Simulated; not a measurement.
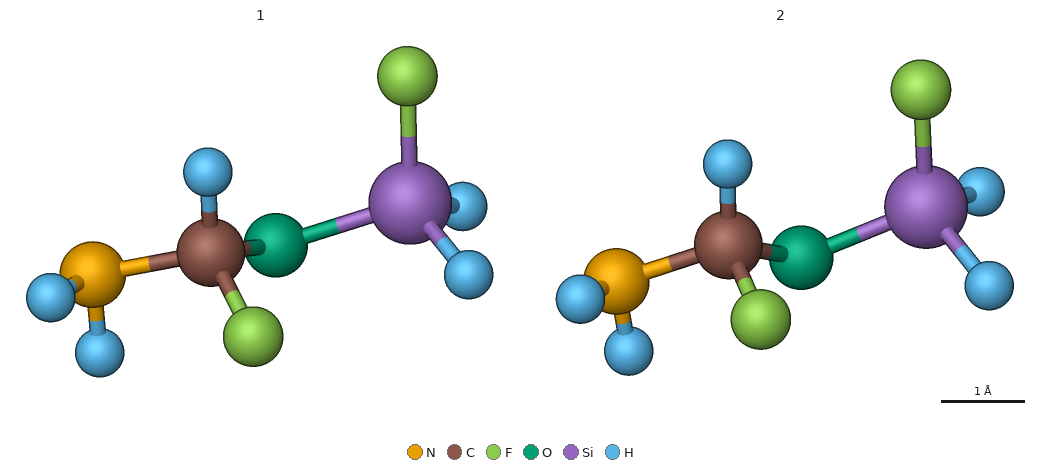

Two geometries of CH$_{5}$F$_{2}$NOSi, drawn at one scale. One is the start of a relaxation, the other its converged end. The picture is a ball-and-stick view, seen from a free direction.

Theory: RKS PBE-D4/STO-3G. Settings: no spin polarisation; force threshold 0.015 eV/Å; at most 40 steps.

Question: Which geometry has the lower energy?

Answer: Structure 1 is the relaxed one. The run was meant to prepare an end point of a later path (torsion) calculation, from a guessed geometry; whether the relaxed structure still is that end point isn't judged here. After 9 accepted moves (10 points after the start) the energy has fallen by 108.9 kJ/mol. The largest force component goes from 4.9 to 0.0072 eV/Å. The line search rejected the trial step at point 7 of the run, counted from 0. The atom that moves furthest after the best rigid fit is an F atom (0.26 Å). By element the largest moves are F 0.26 Å, O 0.18 Å, H 0.18 Å, C 0.10 Å, N 0.10 Å, Si 0.08 Å. Near-neighbour distances that change, for instance: C–F 1.327 → 1.425 Å, O–Si 1.647 → 1.739 Å, H–N 0.987 → 1.073 Å, C–N 1.485 → 1.534 Å. Among the angles between lasting bonds that change: N–C–F 104.5° → 113.4°, O–Si–H 110.9° → 103.6°, H–N–H 108.4° → 101.4°. Among other motions, groups turn about O–Si by about 20°. The run took 63 s on 1 thread of Arm Neoverse N1 (shared host), peak memory 0.18 GiB.

Limits of the set-up: STO-3G is a minimal basis, so the numbers are rough.
